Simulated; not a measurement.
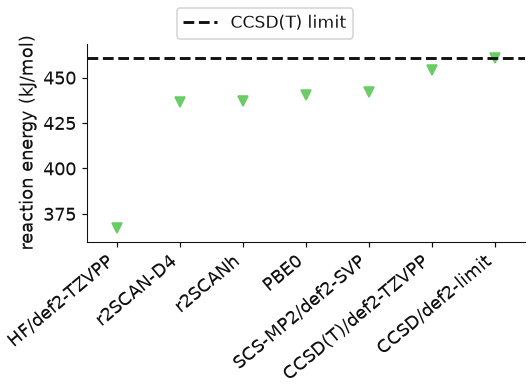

Electronic reaction energy of BH₂Br (BBr) → BHBr ([BH]Br) [doublet] + H ([H]) [doublet] (SMILES in brackets) at several levels (functionals in def2-TZVPP unless a basis is named), isolated molecules at PBE0-D4 triple-zeta geometries, minima by their frequencies, no zero-point or thermal terms. The line is frozen-core CCSD(T) at the basis limit (MP2 extrapolated from triple and quadruple zeta, plus CCSD(T) less MP2 in a smaller set). No dispersion term is added to r2SCANh and PBE0. The distance of SCS-MP2/def2-SVP and CCSD(T)/def2-TZVPP to the limit includes basis error. The limit lies 6.9 kJ/mol from CCSD(T)/def2-TZVPP, so the line itself is uncertain by a part of that.

### Which level comes closest to the line (CCSD(T) limit), and which misses most?

Closest CCSD/def2-limit (460.5 kJ/mol), against 461.0 kJ/mol; farthest HF/def2-TZVPP (367.1 kJ/mol).

### What do zero-point energy and temperature add?

Zero-point change −28.8 kJ/mol; at 298.15 K and 1 bar the CCSD(T) limit plus thermal terms gives an enthalpy of reaction of 438.2 and a free energy of 402.4 kJ/mol (harmonic PBE0-D4 modes, ideal gas).

Note: no scalar relativity up to krypton; outer-core shells are correlated without core-valence functions, which makes the correlated values less sure.
